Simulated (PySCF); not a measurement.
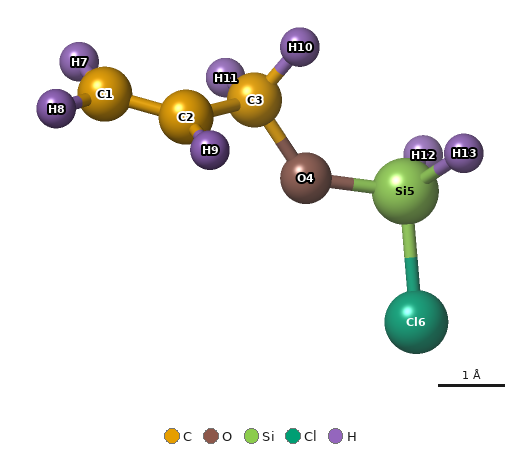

**Figure 1.** The input geometry (ball-and-stick view, seen at a tilt; atoms are numbered from 1 in the order of the input). Bond lengths as drawn: Cl–Si 1.99 Å, C–C 1.29 to 1.48 Å, C–H 1.06 to 1.11 Å, C–O 1.45 Å, H–Si 1.44 to 1.48 Å and O–Si 1.58 Å.

# Run report: C₃H₇ClOSi, geometry relaxation (part 1 of 2)

C₃H₇ClOSi, SMILES C=CCO[SiH2]Cl, computed with PBE0-D3(BJ)/def2-SVP geometry optimisation, gas phase (PySCF 2.14.0).

It belongs to a series of runs on one base structure; here: constitutional isomer.

**Input**
```
{"job": {"xc": "PBE0", "basis": "def2-SVP", "d3": "d3bj", "grid": 1, "shake": 0.01, "kind": "geom"}, "charge": 0, "multiplicity": 1}
C     -2.600980     0.122780    -0.297900
C     -1.408860    -0.321660    -0.499950
C     -0.275740    -0.113270     0.433880
O      0.901710     0.331060    -0.276630
Si     2.440180     0.103650    -0.011740
Cl     3.276020     1.037560    -1.559050
H     -2.865650     0.722450     0.572860
H     -3.402760    -0.030410    -1.006570
H     -1.156350    -0.880820    -1.363400
H     -0.027430    -1.059790     0.960740
H     -0.515250     0.631200     1.215130
H      2.876280     0.738490     1.253280
H      2.764650    -1.298130    -0.014710
```

The first line tells a small driver script what to run in PySCF; the rest is the geometry in Å.

Launch command:
```bash
OMP_NUM_THREADS=1 python <driver script> task.json out
```

**What the program printed**
```
step   0  E = -942.61200200  max force = 0.076118
step   1  E = -942.62400912  max force = 0.012327
step   2  E = -942.62443037  max force = 0.002861
step   3  E = -942.62441984  max force = 0.003207
step   4  E = -942.62454716  max force = 0.000813
step   5  E = -942.62459028  max force = 0.000489
step   6  E = -942.62464454  max force = 0.000574
step   7  E = -942.62470523  max force = 0.000605
step   8  E = -942.62477136  max force = 0.000854
step   9  E = -942.62484482  max force = 0.001378
step  10  E = -942.62487423  max force = 0.001207
step  11  E = -942.62460871  max force = 0.002773
step  12  E = -942.62493930  max force = 0.001469
step  13  E = -942.62497475  max force = 0.001540
step  14  E = -942.62530989  max force = 0.002403
step  15  E = -942.62572076  max force = 0.002851
step  16  E = -942.62593931  max force = 0.004435
step  17  E = -942.62618386  max force = 0.003120
step  18  E = -942.62638022  max force = 0.003077
step  19  E = -942.62713550  max force = 0.002127
step  20  E = -942.62724132  max force = 0.005964
step  21  E = -942.62826033  max force = 0.002453
step  22  E = -942.62847618  max force = 0.001269
step  23  E = -942.62878735  max force = 0.001144
step  24  E = -942.62769029  max force = 0.003175
step  25  E = -942.62864629  max force = 0.001928
step  26  E = -942.62885698  max force = 0.000617
step  27  E = -942.62891040  max force = 0.000888
step  28  E = -942.62901192  max force = 0.000842
step  29  E = -942.62916415  max force = 0.001843
step  30  E = -942.62919382  max force = 0.002587
step  31  E = -942.62924817  max force = 0.001325
step  32  E = -942.62926963  max force = 0.000384
step  33  E = -942.62927377  max force = 0.000137
optimisation converged
```

**Trajectory as extended XYZ (Å, eV, eV/Å), 34 frames, from step=0 to step=33**
```
13
Properties=species:S:1:pos:R:3:forces:R:3 step=0 energy=-25649.77905
C    -2.6010    0.1228   -0.2979   -2.5922   1.1850   0.4535
C    -1.4089   -0.3217   -0.5000    2.4750  -0.2237   0.5380
C    -0.2757   -0.1133    0.4339    1.3930   0.1865   0.1358
O     0.9017    0.3311   -0.2766   -3.9142   0.0180   0.0781
Si    2.4402    0.1037   -0.0117    1.3620   0.0958   1.1909
Cl    3.2760    1.0376   -1.5591    0.9849   0.6073  -1.1046
H    -2.8657    0.7225    0.5729    0.0396   0.0873   0.2075
H    -3.4028   -0.0304   -1.0066   -0.3344  -0.2102  -0.2944
H    -1.1563   -0.8808   -1.3634    0.2460  -0.7581  -1.2018
H    -0.0274   -1.0598    0.9607   -0.1285   0.0409  -0.0912
H    -0.5152    0.6312    1.2151   -0.0799  -0.0434  -0.0991
H     2.8763    0.7385    1.2533    0.1771   0.0629   0.1826
H     2.7647   -1.2981   -0.0147    0.3714  -1.0483   0.0048
13
Properties=species:S:1:pos:R:3:forces:R:3 step=1 energy=-25650.10578
C    -2.6331    0.0706   -0.2536    0.3201  -0.0756  -0.0362
C    -1.3914   -0.3696   -0.4723   -0.2220  -0.0654  -0.0666
C    -0.2303   -0.1499    0.4423   -0.1715   0.1158  -0.1050
O     0.7999    0.4694   -0.2911    0.6339   0.0372   0.0255
Si    2.4331    0.2595   -0.0512   -0.1708   0.0426  -0.2614
Cl    3.4193    1.1799   -1.6213   -0.2333  -0.1361   0.2499
H    -2.8782    0.6554    0.6363   -0.0396   0.0250   0.0718
H    -3.4402   -0.1284   -0.9597   -0.0626  -0.0153  -0.0387
H    -1.1549   -0.9335   -1.3877   -0.0512   0.0650   0.1200
H     0.1011   -1.1215    0.8567    0.0340  -0.0561   0.0160
H    -0.5275    0.4892    1.2942    0.0070  -0.0384  -0.0005
H     2.8930    0.8941    1.2133    0.0001   0.0254   0.0063
H     2.7807   -1.1943   -0.0717   -0.0442   0.0758   0.0188
13
Properties=species:S:1:pos:R:3:forces:R:3 step=2 energy=-25650.11725
C    -2.6276    0.0713   -0.2383   -0.0237  -0.0575  -0.0686
C    -1.3966   -0.3660   -0.4991    0.0276   0.0947   0.0839
C    -0.2283   -0.1465    0.4072    0.0351  -0.0423  -0.0681
O     0.8195    0.4735   -0.3076    0.1417  -0.0178   0.0539
Si    2.4383    0.2591   -0.0332   -0.0807   0.0737  -0.1471
Cl    3.4237    1.1466   -1.6091   -0.0819  -0.0541   0.1087
H    -2.8549    0.6362    0.6719    0.0146   0.0081  -0.0137
H    -3.4565   -0.1214   -0.9240   -0.0219  -0.0055   0.0121
H    -1.1806   -0.9207   -1.4205   -0.0178   0.0215   0.0162
H     0.1033   -1.1234    0.8146    0.0055  -0.0150   0.0041
H    -0.5258    0.4802    1.2672    0.0021  -0.0039  -0.0075
H     2.8819    0.9249    1.2222    0.0074  -0.0003   0.0000
H     2.7750   -1.1928   -0.0171   -0.0082  -0.0015   0.0262
13
Properties=species:S:1:pos:R:3:forces:R:3 step=3 energy=-25650.11696
C    -2.6407    0.0696   -0.2439   -0.0162   0.0561   0.1594
C    -1.3998   -0.3404   -0.4950    0.1251  -0.0662  -0.1559
C    -0.2185   -0.1483    0.4005   -0.0347   0.0262   0.0546
O     0.8331    0.4784   -0.3032   -0.1649  -0.0390   0.0343
Si    2.4439    0.2594   -0.0241    0.0223   0.0507  -0.0183
Cl    3.4143    1.1147   -1.6156    0.0388   0.0125  -0.0155
H    -2.8800    0.6216    0.6719   -0.0273  -0.0048  -0.0166
H    -3.4651   -0.1338   -0.9336    0.0492   0.0156   0.0132
H    -1.1845   -0.8772   -1.4244    0.0242  -0.0402  -0.0765
H     0.1106   -1.1373    0.7836   -0.0408   0.0152  -0.0231
H    -0.5046    0.4587    1.2775    0.0094   0.0182   0.0261
H     2.8940    0.9482    1.2170    0.0078  -0.0095  -0.0026
H     2.7689   -1.1927    0.0236    0.0070  -0.0348   0.0211
13
Properties=species:S:1:pos:R:3:forces:R:3 step=4 energy=-25650.12043
C    -2.6300    0.0721   -0.2386   -0.0392  -0.0030   0.0149
C    -1.3955   -0.3465   -0.5094    0.0142   0.0055   0.0017
C    -0.2230   -0.1558    0.3958    0.0062  -0.0130  -0.0100
O     0.8272    0.4739   -0.3041   -0.0418  -0.0067   0.0270
Si    2.4390    0.2646   -0.0208    0.0195   0.0199  -0.0031
Cl    3.4150    1.1099   -1.6145    0.0260   0.0122  -0.0153
H    -2.8582    0.6206    0.6815    0.0005  -0.0078  -0.0033
H    -3.4621   -0.1194   -0.9213    0.0095   0.0121  -0.0030
H    -1.1839   -0.8795   -1.4434    0.0075  -0.0079  -0.0177
H     0.1038   -1.1454    0.7779   -0.0084   0.0037  -0.0080
H    -0.5143    0.4502    1.2724   -0.0006   0.0006   0.0063
H     2.8841    0.9634    1.2162    0.0057  -0.0013  -0.0011
H     2.7692   -1.1871    0.0426    0.0011  -0.0145   0.0117
13
Properties=species:S:1:pos:R:3:forces:R:3 step=5 energy=-25650.12160
C    -2.6311    0.0703   -0.2384   -0.0091  -0.0043  -0.0078
C    -1.3960   -0.3434   -0.5161   -0.0094   0.0136   0.0057
C    -0.2240   -0.1635    0.3921    0.0050  -0.0181  -0.0116
O     0.8270    0.4724   -0.3009   -0.0208  -0.0021   0.0251
Si    2.4399    0.2718   -0.0149    0.0064  -0.0058   0.0146
Cl    3.4200    1.0956   -1.6178    0.0161   0.0140  -0.0154
H    -2.8602    0.6031    0.6906    0.0042  -0.0006  -0.0008
H    -3.4617   -0.1062   -0.9263   -0.0016  -0.0048  -0.0010
H    -1.1837   -0.8637   -1.4577    0.0039   0.0096  -0.0037
H     0.1011   -1.1574    0.7634    0.0042  -0.0014  -0.0034
H    -0.5156    0.4333    1.2751    0.0015  -0.0035  -0.0005
H     2.8840    0.9878    1.2126    0.0016   0.0049  -0.0037
H     2.7718   -1.1791    0.0725   -0.0020  -0.0014   0.0025
13
Properties=species:S:1:pos:R:3:forces:R:3 step=6 energy=-25650.12307
C    -2.6329    0.0662   -0.2409    0.0164  -0.0040  -0.0164
C    -1.3961   -0.3371   -0.5280   -0.0201   0.0057   0.0094
C    -0.2253   -0.1783    0.3862   -0.0017  -0.0107  -0.0188
O     0.8265    0.4707   -0.2924    0.0169   0.0119   0.0164
Si    2.4411    0.2855   -0.0022   -0.0114  -0.0265   0.0295
Cl    3.4244    1.0770   -1.6202    0.0053   0.0119  -0.0142
H    -2.8640    0.5759    0.7002    0.0023  -0.0030   0.0037
H    -3.4621   -0.0946   -0.9343   -0.0064  -0.0070  -0.0027
H    -1.1812   -0.8332   -1.4824   -0.0004   0.0148   0.0095
H     0.0990   -1.1797    0.7366    0.0057  -0.0066  -0.0016
H    -0.5178    0.4002    1.2812    0.0005  -0.0072  -0.0019
H     2.8826    1.0311    1.2083   -0.0037   0.0093  -0.0047
H     2.7771   -1.1627    0.1222   -0.0034   0.0115  -0.0081
13
Properties=species:S:1:pos:R:3:forces:R:3 step=7 energy=-25650.12473
C    -2.6349    0.0563   -0.2459    0.0251  -0.0013  -0.0128
C    -1.3951   -0.3290   -0.5444   -0.0169  -0.0038   0.0027
C    -0.2263   -0.1990    0.3770   -0.0055  -0.0069  -0.0134
O     0.8263    0.4709   -0.2788    0.0306   0.0256   0.0079
Si    2.4419    0.3077    0.0182   -0.0216  -0.0311   0.0300
Cl    3.4272    1.0561   -1.6207   -0.0001   0.0060  -0.0113
H    -2.8709    0.5299    0.7127   -0.0006  -0.0030   0.0055
H    -3.4614   -0.0840   -0.9468   -0.0065  -0.0070  -0.0011
H    -1.1752   -0.7886   -1.5158   -0.0025   0.0130   0.0097
H     0.0990   -1.2105    0.6958    0.0059  -0.0079  -0.0007
H    -0.5215    0.3504    1.2893    0.0005  -0.0085  -0.0003
H     2.8774    1.0954    1.2035   -0.0074   0.0090  -0.0031
H     2.7850   -1.1345    0.1903   -0.0011   0.0160  -0.0132
13
Properties=species:S:1:pos:R:3:forces:R:3 step=8 energy=-25650.12653
C    -2.6368    0.0361   -0.2510    0.0184   0.0015  -0.0050
C    -1.3926   -0.3194   -0.5673   -0.0046  -0.0083   0.0000
C    -0.2258   -0.2272    0.3613   -0.0033  -0.0125  -0.0048
O     0.8249    0.4762   -0.2605    0.0230   0.0439  -0.0012
Si    2.4406    0.3432    0.0478   -0.0183  -0.0236   0.0156
Cl    3.4310    1.0297   -1.6174   -0.0029  -0.0071  -0.0042
H    -2.8787    0.4561    0.7308   -0.0028  -0.0040   0.0053
H    -3.4612   -0.0774   -0.9594   -0.0038  -0.0034   0.0014
H    -1.1664   -0.7241   -1.5611   -0.0031   0.0062   0.0048
H     0.1051   -1.2506    0.6330    0.0027  -0.0057  -0.0003
H    -0.5261    0.2769    1.2978    0.0001  -0.0064   0.0012
H     2.8632    1.1888    1.1968   -0.0082   0.0061  -0.0013
H     2.7942   -1.0873    0.2835    0.0029   0.0132  -0.0116
13
Properties=species:S:1:pos:R:3:forces:R:3 step=9 energy=-25650.12852
C    -2.6386    0.0038   -0.2519   -0.0009   0.0024   0.0048
C    -1.3893   -0.3040   -0.5958    0.0105  -0.0074  -0.0024
C    -0.2219   -0.2617    0.3352    0.0037  -0.0332   0.0025
O     0.8218    0.4897   -0.2399   -0.0107   0.0709  -0.0031
Si    2.4354    0.3933    0.0860    0.0055  -0.0153  -0.0064
Cl    3.4411    0.9805   -1.6104   -0.0031  -0.0295   0.0091
H    -2.8855    0.3438    0.7594   -0.0025  -0.0014   0.0025
H    -3.4635   -0.0735   -0.9647    0.0002   0.0014   0.0032
H    -1.1586   -0.6286   -1.6173   -0.0009   0.0005  -0.0040
H     0.1213   -1.2971    0.5382   -0.0035   0.0015   0.0012
H    -0.5271    0.1748    1.3036    0.0021   0.0013   0.0002
H     2.8383    1.3165    1.1804   -0.0068   0.0038  -0.0037
H     2.7980   -1.0167    0.4116    0.0066   0.0051  -0.0040
13
Properties=species:S:1:pos:R:3:forces:R:3 step=10 energy=-25650.12933
C    -2.6379    0.0023   -0.2442   -0.0102  -0.0056  -0.0145
C    -1.3899   -0.2980   -0.5996   -0.0017   0.0095   0.0228
C    -0.2204   -0.2603    0.3288    0.0144  -0.0461  -0.0138
O     0.8210    0.4974   -0.2430   -0.0148   0.0621   0.0089
Si    2.4335    0.3952    0.0872    0.0137  -0.0181  -0.0048
Cl    3.4482    0.9488   -1.6144    0.0048  -0.0222   0.0009
H    -2.8802    0.3285    0.7728    0.0028   0.0041  -0.0014
H    -3.4669   -0.0689   -0.9528   -0.0038  -0.0010   0.0022
H    -1.1630   -0.6113   -1.6255   -0.0014   0.0058   0.0038
H     0.1251   -1.2966    0.5225    0.0005   0.0009   0.0042
H    -0.5241    0.1674    1.3016    0.0002   0.0037  -0.0035
H     2.8380    1.3292    1.1715   -0.0037   0.0073  -0.0089
H     2.7882   -1.0125    0.4295   -0.0007  -0.0005   0.0041
13
Properties=species:S:1:pos:R:3:forces:R:3 step=11 energy=-25650.12210
C    -2.6395   -0.0105   -0.1763   -0.0075  -0.0579  -0.0568
C    -1.3999   -0.2218   -0.6183   -0.0807   0.0846   0.0775
C    -0.2008   -0.2411    0.2703    0.0167  -0.1110  -0.1228
O     0.8165    0.5795   -0.2674   -0.0672  -0.0500   0.1406
Si    2.4175    0.4055    0.0946    0.0815  -0.0660   0.0395
Cl    3.5009    0.5960   -1.6361    0.0777   0.1426  -0.1204
H    -2.8459    0.1732    0.8838    0.0205   0.0446  -0.0213
H    -3.4994   -0.0293   -0.8500   -0.0099  -0.0201  -0.0125
H    -1.2078   -0.4103   -1.6821    0.0092   0.0229   0.0430
H     0.1661   -1.2841    0.3580    0.0019  -0.0059   0.0212
H    -0.4785    0.0895    1.2876   -0.0023   0.0264  -0.0162
H     2.8634    1.4416    1.0624    0.0279   0.0271  -0.0618
H     2.6789   -0.9673    0.6077   -0.0678  -0.0373   0.0901
13
Properties=species:S:1:pos:R:3:forces:R:3 step=12 energy=-25650.13110
C    -2.6394   -0.0056   -0.2095   -0.0216  -0.0158  -0.0417
C    -1.3941   -0.2614   -0.6073   -0.0296   0.0321   0.0494
C    -0.2110   -0.2581    0.3035    0.0148  -0.0318  -0.0631
O     0.8167    0.5377   -0.2468   -0.0113  -0.0170   0.0755
Si    2.4270    0.4030    0.0895    0.0226  -0.0152  -0.0073
Cl    3.4690    0.7837   -1.6406    0.0183   0.0166  -0.0069
H    -2.8683    0.2516    0.8303    0.0165   0.0103  -0.0082
H    -3.4815   -0.0492   -0.9045   -0.0082  -0.0029  -0.0062
H    -1.1815   -0.5080   -1.6546    0.0013   0.0081   0.0162
H     0.1452   -1.2997    0.4397    0.0159   0.0023   0.0046
H    -0.5026    0.1174    1.3011   -0.0065   0.0076  -0.0102
H     2.8530    1.3979    1.1084    0.0152   0.0138  -0.0245
H     2.7389   -0.9883    0.5253   -0.0274  -0.0080   0.0224
13
Properties=species:S:1:pos:R:3:forces:R:3 step=13 energy=-25650.13206
C    -2.6399   -0.0070   -0.2128   -0.0115  -0.0095  -0.0284
C    -1.3933   -0.2552   -0.6114   -0.0205   0.0228   0.0355
C    -0.2117   -0.2598    0.3014    0.0162  -0.0270  -0.0619
O     0.8161    0.5434   -0.2378   -0.0018  -0.0100   0.0792
Si    2.4269    0.4041    0.0960    0.0076  -0.0096  -0.0114
Cl    3.4688    0.7628   -1.6388    0.0212   0.0136  -0.0129
H    -2.8673    0.2392    0.8298    0.0014   0.0088  -0.0083
H    -3.4820   -0.0450   -0.9082   -0.0038  -0.0028  -0.0044
H    -1.1783   -0.4903   -1.6608    0.0016   0.0059   0.0124
H     0.1468   -1.3018    0.4275    0.0087  -0.0002   0.0056
H    -0.5058    0.1052    1.3021   -0.0076   0.0047  -0.0083
H     2.8617    1.4097    1.1002    0.0092   0.0101  -0.0171
H     2.7294   -0.9844    0.5472   -0.0208  -0.0068   0.0200
13
Properties=species:S:1:pos:R:3:forces:R:3 step=14 energy=-25650.14118
C    -2.6429   -0.0171   -0.2685   -0.0002   0.0270  -0.0019
C    -1.3764   -0.1882   -0.6439    0.0600  -0.0428  -0.0252
C    -0.2179   -0.2818    0.2941    0.0012   0.0288   0.0054
O     0.8105    0.5962   -0.1101    0.0617   0.0664   0.1022
Si    2.4285    0.4154    0.1733   -0.1235   0.0130  -0.0289
Cl    3.4392    0.5562   -1.6128    0.0466  -0.0449  -0.0988
H    -2.9190    0.1129    0.7833    0.0159  -0.0240   0.0064
H    -3.4558    0.0030   -0.9985   -0.0031   0.0061  -0.0055
H    -1.1212   -0.2968   -1.7042   -0.0152  -0.0047  -0.0258
H     0.1614   -1.3235    0.3102   -0.0409  -0.0153   0.0083
H    -0.5470   -0.0377    1.3199    0.0001  -0.0152   0.0134
H     2.9576    1.5136    1.0181   -0.0574  -0.0022   0.0617
H     2.6545   -0.9312    0.7732    0.0550   0.0077  -0.0113
13
Properties=species:S:1:pos:R:3:forces:R:3 step=15 energy=-25650.15236
C    -2.6390   -0.0180   -0.3121    0.0428   0.0333   0.0961
C    -1.3592   -0.1402   -0.6588    0.0573  -0.0617  -0.1298
C    -0.2240   -0.3017    0.2985   -0.0092   0.0430  -0.0135
O     0.8005    0.6219   -0.0031    0.0922   0.0913   0.1125
Si    2.4255    0.4225    0.2184   -0.1466   0.0132  -0.0437
Cl    3.3810    0.3971   -1.6095    0.0006  -0.1068  -0.0556
H    -2.9331    0.0180    0.7419   -0.0579  -0.0206   0.0055
H    -3.4348    0.0554   -1.0580    0.0215   0.0074   0.0122
H    -1.0731   -0.1545   -1.7166    0.0022  -0.0040  -0.0326
H     0.1657   -1.3374    0.2360   -0.0290  -0.0086   0.0070
H    -0.5801   -0.1483    1.3326    0.0082  -0.0074   0.0122
H     2.9996    1.5811    0.9426   -0.0689   0.0044   0.0714
H     2.6423   -0.8750    0.9224    0.0867   0.0165  -0.0416
13
Properties=species:S:1:pos:R:3:forces:R:3 step=16 energy=-25650.15831
C    -2.6227   -0.0168   -0.2968   -0.1167   0.0205  -0.1901
C    -1.3501   -0.1342   -0.6720   -0.0370  -0.0169   0.2281
C    -0.2268   -0.2970    0.2981    0.0920  -0.0465  -0.1514
O     0.7972    0.6301    0.0087    0.0561   0.0758   0.1511
Si    2.4202    0.4240    0.2152   -0.0440  -0.0058  -0.0502
Cl    3.3514    0.3496   -1.6258    0.0048  -0.0480  -0.0163
H    -2.9263   -0.0044    0.7556    0.0786   0.0072  -0.0016
H    -3.4218    0.0699   -1.0368   -0.0429  -0.0081  -0.0052
H    -1.0689   -0.1375   -1.7323   -0.0224   0.0114   0.0384
H     0.1614   -1.3330    0.2317    0.0228  -0.0086   0.0238
H    -0.5909   -0.1521    1.3309   -0.0048   0.0107  -0.0264
H     2.9874    1.5889    0.9360   -0.0246   0.0048   0.0054
H     2.6614   -0.8664    0.9217    0.0379   0.0034  -0.0057
13
Properties=species:S:1:pos:R:3:forces:R:3 step=17 energy=-25650.16496
C    -2.6331   -0.0083   -0.3060    0.0238  -0.0291   0.0120
C    -1.3486   -0.1207   -0.6426   -0.0263   0.0227  -0.0278
C    -0.2207   -0.2987    0.3211   -0.0551  -0.0746  -0.0927
O     0.7984    0.6390    0.0492   -0.0809   0.0346   0.1604
Si    2.4224    0.4231    0.2037    0.0782  -0.0435  -0.0635
Cl    3.2869    0.2927   -1.6687    0.0115   0.0324   0.0194
H    -2.9624   -0.0236    0.7385    0.0382   0.0230   0.0084
H    -3.4123    0.0939   -1.0653   -0.0039  -0.0096  -0.0067
H    -1.0538   -0.0994   -1.6989    0.0056   0.0098   0.0116
H     0.1694   -1.3325    0.2309    0.0190   0.0093   0.0134
H    -0.5803   -0.1794    1.3585   -0.0030   0.0256  -0.0082
H     2.9960    1.5947    0.9096    0.0185   0.0075  -0.0661
H     2.7096   -0.8597    0.9044   -0.0255  -0.0080   0.0399
```

Timing: the PBE0-D3(BJ)/def2-SVP geometry optimisation behind this (13 atoms in its input) needed 6 min of wall time on one thread of Arm Neoverse N1, with a peak memory of 0.53 GiB. The host was shared, so the time is rough.
